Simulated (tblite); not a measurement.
# CH5FSi2 at IPEA1-xTB

What is the electronic atomisation energy of CH5FSi2 at IPEA1-xTB? 

The results are computed with tblite 0.8.0.

15 further runs of the same task are left out: 15 set aside as unsound or not needed.

## 1. The structure to begin with

CH5FSi2: 9 atoms, total charge 0, spin state singlet. The coordinates come from a GFN2-xTB relaxation.

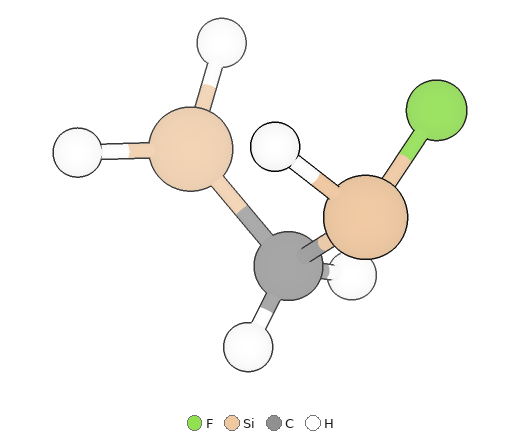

The structure, seen from a chosen angle (fluorine green, silicon light orange, carbon grey, hydrogen white).

## 2. Energy and forces at IPEA1-xTB

File calc.py:

```python
# IPEA1-xTB energy and gradient with ASE
import json
import numpy as np
from ase import Atom, Atoms
from tblite.ase import TBLite
from ase.units import kcal, mol as mol_
from ase.units import Debye

mol = Atoms([
    Atom("F", (-0.696210, -0.193300, -2.133790)),
    Atom("Si", (-0.075800, 1.105650, -1.314240)),
    Atom("C", (1.006230, 0.076470, 0.015910)),
    Atom("Si", (-0.326280, -0.649400, 1.031620)),
    Atom("H", (-1.305660, 1.363530, -0.508180)),
    Atom("H", (1.660880, 0.756570, 0.554650)),
    Atom("H", (1.617520, -0.640710, -0.525110)),
    Atom("H", (-1.051440, -1.852450, 0.667900)),
    Atom("H", (-0.829240, 0.033660, 2.211230)),
])
start = mol.get_positions()

mol.calc = TBLite(method="IPEA1-xTB", accuracy=0.1, spin_polarization=1.0)
print(f"Energy: {mol.get_potential_energy() / (kcal / mol_):.6f} kcal/mol")
print(f"Dipole: {np.linalg.norm(mol.get_dipole_moment()) / Debye:.4f} D")
for a, q in zip(mol, mol.get_charges()):
    print(f"{a.symbol}{a.index + 1} {q:+.4f}")
print("Forces (eV/angstrom):")
for a, F in zip(mol, mol.get_forces()):
    print(f"{a.symbol:<2} {F[0]:11.6f} {F[1]:11.6f} {F[2]:11.6f}")
json.dump(dict(energy=mol.get_potential_energy(), forces=mol.get_forces().tolist(), dipole=mol.get_dipole_moment().tolist(), charges=mol.get_charges().tolist(),
               symbols=mol.get_chemical_symbols(), start=start.tolist(), final=mol.positions.tolist()), open("results.json", "w"))
```

On the command line:

```console
$ python calc.py
```

What it wrote:

```text
------------------------------------------------------------
  cycle        total energy    energy error   density error
------------------------------------------------------------
      1     -14.19246484699  -1.4310900E+01   3.2163027E-01
      2     -14.24650030915  -5.4035462E-02   1.9581500E-01
      3     -14.23186073775   1.4639571E-02   1.7243296E-01
      4     -14.35604915200  -1.2418841E-01   2.4716766E-02
      5     -14.35628887826  -2.3972626E-04   1.6394591E-02
      6     -14.35744763673  -1.1587585E-03   7.3664634E-03
      7     -14.35759767331  -1.5003657E-04   8.7861558E-04
      8     -14.35760402952  -6.3562151E-06   1.9288202E-04
      9     -14.35760412089  -9.1364369E-08   7.4210467E-05
     10     -14.35760413345  -1.2561587E-08   1.8517681E-05
     11     -14.35760413496  -1.5102248E-09   4.5606767E-06
     12     -14.35760413502  -6.0412120E-11   6.0743221E-07
------------------------------------------------------------

 total:                                   0.027 sec
Energy: -9009.532617 kcal/mol
Dipole: 5.8535 D
F1 -0.2425
Si2 +0.1209
C3 -0.1005
Si4 +0.2452
H5 -0.0971
H6 +0.0411
H7 +0.0451
H8 -0.0059
H9 -0.0064
Forces (eV/angstrom):
F     0.251123    0.498902    0.299973
Si   -1.052408   -0.666606    0.170221
C    -0.284619   -0.120701    0.208958
Si   -0.617795    0.171265   -0.001188
H     0.580632   -0.392239   -0.036099
H     0.388489    0.133210    0.111197
H     0.387793   -0.083911   -0.204920
H     0.236899    0.777117    0.091812
H     0.109886   -0.317039   -0.639955
```

Wall time 0.68 s (1 thread of Intel Xeon at 2.50GHz (Skylake/Cascade Lake), shared host).

## 3. The C atom: a single-point energy at IPEA1-xTB

File molecule.xyz:

```xyz
1
start geometry
C      0.000000     0.000000     0.000000
```

File script.py:

```python
import json
import numpy as np
from tblite.interface import Calculator
from tblite.interface import symbols_to_numbers

symbols = list(map(str, np.loadtxt("molecule.xyz", skiprows=2, usecols=0, dtype=str, ndmin=1)))
numbers = np.array(symbols_to_numbers(symbols))
positions = np.loadtxt("molecule.xyz", skiprows=2, usecols=(1, 2, 3), ndmin=2) / 0.52917721

xtb = Calculator("IPEA1-xTB", numbers, positions, charge=0, uhf=2)
xtb.set("verbosity", 0)
xtb.set("accuracy", 0.1)
xtb.add("spin-polarization", 1.0)
result = xtb.singlepoint()

print(f"Total energy: {result.get('energy') * 627.5095:.8f} kcal/mol")
eps = np.atleast_2d(result.get("orbital-energies")) * 27.211386
occ = np.atleast_2d(result.get("orbital-occupations"))
filled = occ.sum(axis=0) if eps.shape[0] == 1 else occ[0]
homo = np.nonzero(filled > 0.5)[0].max()
print("  MO   occupation   energy/eV")
for i in range(max(0, homo - 4), min(eps.shape[1], homo + 5)):
    print(f"{i + 1:4d} {filled[i]:10.4f} {eps[0, i]:12.4f}")
mu = result.get("dipole") * 2.541746
print(f"Dipole moment: {np.linalg.norm(mu):.4f} D, components " + " ".join(f"{c:.4f}" for c in mu))
q = result.get("charges")
print("Charges:", " ".join(f"{s}{i + 1}={c:+.4f}" for i, (s, c) in enumerate(zip(symbols, q))))
out = {k: np.asarray(result.get(k)).tolist() for k in ("energy", "gradient", "charges", "dipole", "orbital-energies", "orbital-occupations")}
out.update(symbols=symbols, positions=(positions * 0.529177210903).tolist())
json.dump(out, open("results.json", "w"))
```

On the command line:

```console
$ python script.py
```

What it wrote:

```text
Total energy: -1216.99320623 kcal/mol
  MO   occupation   energy/eV
   1     1.0000     -17.3300
   2     0.6667     -11.0111
   3     0.6667     -11.0111
   4     0.6667     -11.0111
   5     0.0000      -4.7289
Dipole moment: 0.0000 D, components 0.0000 0.0000 0.0000
Charges: C1=+0.0000
```

Run time: 0.46 s. Hardware: 1 thread of Intel Xeon at 2.50GHz (Skylake/Cascade Lake), shared host.

## 4. The F atom: the energy at IPEA1-xTB

File input.xyz:

```xyz
1
start geometry
F      0.000000     0.000000     0.000000
```

File job.py:

```python
# IPEA1-xTB single point
import json
import numpy as np
from tblite.interface import Calculator
from tblite.interface import symbols_to_numbers

symbols = list(map(str, np.loadtxt("input.xyz", skiprows=2, usecols=0, dtype=str, ndmin=1)))
numbers = np.array(symbols_to_numbers(symbols))
positions = np.loadtxt("input.xyz", skiprows=2, usecols=(1, 2, 3), ndmin=2) / 0.5291772

xtb = Calculator("IPEA1-xTB", numbers, positions, charge=0, uhf=1)
xtb.set("verbosity", 0)
xtb.set("accuracy", 0.1)
xtb.add("spin-polarization", 1.0)
result = xtb.singlepoint()

print(f"E(total): {result.get('energy'):.8f} Eh")
eps = np.atleast_2d(result.get("orbital-energies")) * 27.211386
occ = np.atleast_2d(result.get("orbital-occupations"))
filled = occ.sum(axis=0) if eps.shape[0] == 1 else occ[0]
homo = np.nonzero(filled > 0.5)[0].max()
print(f"HOMO {eps[0, homo]:.4f} eV")
if homo + 1 < eps.shape[1]:
    print(f"LUMO {eps[0, homo + 1]:.4f} eV, gap {eps[0, homo + 1] - eps[0, homo]:.4f} eV")
mu = result.get("dipole") * 2.541746
print(f"dipole: {np.linalg.norm(mu):.4f} D, components " + " ".join(f"{c:.4f}" for c in mu))
q = result.get("charges")
print("Charges:", " ".join(f"{s}{i + 1}={c:+.4f}" for i, (s, c) in enumerate(zip(symbols, q))))
out = {k: np.asarray(result.get(k)).tolist() for k in ("energy", "gradient", "charges", "dipole", "orbital-energies", "orbital-occupations")}
out.update(symbols=symbols, positions=(positions * 0.529177210903).tolist())
json.dump(out, open("results.json", "w"))
```

Run the same way, it converges to -5.24724 Eh (log not shown).

## 5. The H atom: the energy at IPEA1-xTB

File script.py:

```python
import json
import numpy as np
from tblite.interface import Calculator

symbols = ["H"]
numbers = np.array([1])
positions = np.array([  # bohr
    [0.000000, 0.000000, 0.000000],
])

calculator = Calculator("IPEA1-xTB", numbers, positions, charge=0, uhf=1)
calculator.set("accuracy", 0.1)
calculator.add("spin-polarization", 1.0)
result = calculator.singlepoint()

print(f"E(total): {result.get('energy') * 27.211386:.8f} eV")
eps = np.atleast_2d(result.get("orbital-energies")) * 27.211386
occ = np.atleast_2d(result.get("orbital-occupations"))
filled = occ.sum(axis=0) if eps.shape[0] == 1 else occ[0]
homo = np.nonzero(filled > 0.5)[0].max()
print(f"HOMO {eps[0, homo]:.4f} eV")
if homo + 1 < eps.shape[1]:
    print(f"LUMO {eps[0, homo + 1]:.4f} eV, gap {eps[0, homo + 1] - eps[0, homo]:.4f} eV")
mu = result.get("dipole") * 2.541746
print(f"Dipole moment: {np.linalg.norm(mu):.4f} D, components " + " ".join(f"{c:.4f}" for c in mu))
q = result.get("charges")
print("Charges:", " ".join(f"{s}{i + 1}={c:+.4f}" for i, (s, c) in enumerate(zip(symbols, q))))
out = {k: np.asarray(result.get(k)).tolist() for k in ("energy", "gradient", "charges", "dipole", "orbital-energies", "orbital-occupations")}
out.update(symbols=symbols, positions=(positions * 0.529177210903).tolist())
json.dump(out, open("results.json", "w"))
```

On the command line:

```console
$ python script.py
```

What it wrote:

```text
------------------------------------------------------------
  cycle        total energy    energy error   density error
------------------------------------------------------------
      1    -0.4224867167172  -4.2248672E-01   5.0000000E-01
      2    -0.4224867167172   0.0000000E+00   3.0000000E-01
      3    -0.4224867167172   0.0000000E+00   1.7998200E-05
      4    -0.4224867167172   0.0000000E+00   1.4044321E-14
------------------------------------------------------------

 total:                                   0.001 sec
E(total): -11.49644913 eV
HOMO -12.4710 eV
LUMO -5.5092 eV, gap 6.9618 eV
Dipole moment: 0.0000 D, components 0.0000 0.0000 0.0000
Charges: H1=-0.0000
```

Wall time 0.74 s (1 thread of Intel Xeon at 2.50GHz (Skylake/Cascade Lake), shared host).

## 6. The Si atom: the energy at IPEA1-xTB

File job.py:

```python
import json
import numpy as np
from ase import Atoms
from tblite.ase import TBLite
from ase.units import Hartree
from ase.units import Debye

mol = Atoms(
    symbols=["Si"],
    positions=[
        [0.000000, 0.000000, 0.000000],
    ],
)
start = mol.get_positions()

mol.calc = TBLite(
    method="IPEA1-xTB",
    multiplicity=3,
    accuracy=0.1,
    spin_polarization=1.0,
    verbosity=0,
)
print(f"Potential energy: {mol.get_potential_energy() / Hartree:.6f} Eh")
print(f"Dipole: {np.linalg.norm(mol.get_dipole_moment()) / Debye:.4f} D")
print("Charges:", np.round(mol.get_charges(), 4))
json.dump(dict(energy=mol.get_potential_energy(), forces=mol.get_forces().tolist(), dipole=mol.get_dipole_moment().tolist(), charges=mol.get_charges().tolist(),
               symbols=mol.get_chemical_symbols(), start=start.tolist(), final=mol.positions.tolist()), open("results.json", "w"))
```

Run the same way, it converges to -1.65220 Eh (log not shown).

## 7. What came out

At IPEA1-xTB:

```
                                     quantity         value
                       molecule: total energy  -14.35760 Eh
                      molecule: dipole moment        5.85 D
           molecule: largest force on an atom    1.257 eV/Å
                         C atom: total energy   -1.93940 Eh
                        C atom: dipole moment        0.00 D
C atom: HOMO energy (as the program lists it)     -11.01 eV
C atom: LUMO energy (as the program lists it)      -4.73 eV
             C atom: largest force on an atom    0.000 eV/Å
                         F atom: total energy   -5.24724 Eh
                        F atom: dipole moment        0.00 D
F atom: HOMO energy (as the program lists it)     -18.25 eV
F atom: LUMO energy (as the program lists it)      -6.97 eV
             F atom: largest force on an atom    0.000 eV/Å
                         H atom: total energy   -0.42249 Eh
                        H atom: dipole moment        0.00 D
H atom: HOMO energy (as the program lists it)     -12.47 eV
             H atom: largest force on an atom    0.000 eV/Å
                        Si atom: total energy   -1.65220 Eh
                       Si atom: dipole moment        0.00 D
            Si atom: largest force on an atom    0.000 eV/Å
                electronic atomisation energy     47.732 eV
```

What this shows: Taking the molecule apart into free atoms costs 47.73 eV (4605 kJ/mol), before zero-point energy and without spin-orbit coupling. The largest force (molecule) is 1.26 eV/Å: the shape isn't a stationary point for this species at this level. Tight-binding and semi-empirical models aren't fitted to free atoms, so this value can be far from the true one. Mulliken charges (molecule) run from -0.24 on F1 to +0.25 on Si4.
